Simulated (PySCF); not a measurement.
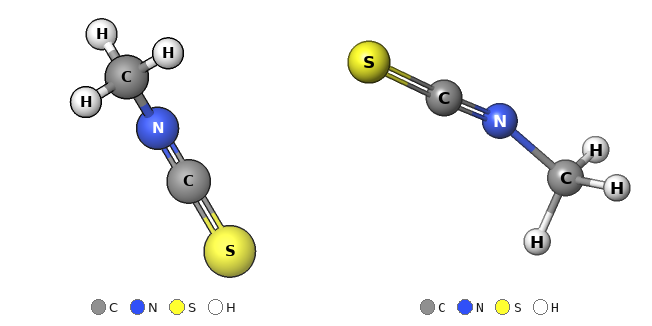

Two views of one molecule.

The geometry was computed by an optimisation with PBE0-D3(BJ)/def2-TZVP. No frequency run is at hand to confirm it as a minimum.

**What is the molecular formula?**

C2H3NS, 7 atoms: 2 carbon, 3 hydrogen, 1 nitrogen and 1 sulfur.

**Does it have rings?**

It has no ring.

**Give a SMILES string for it.**

CN=C=S

**Count the bonded pairs by element.**

3 C–H, 2 C–N, 1 C–S.

Cost: the PBE0-D3(BJ)/def2-TZVP geometry optimisation behind this (7 atoms in its input) took 61 s (wall time) on one thread of Intel Xeon Platinum 8259CL, with a peak memory of 0.61 GiB. The host was shared with other jobs.
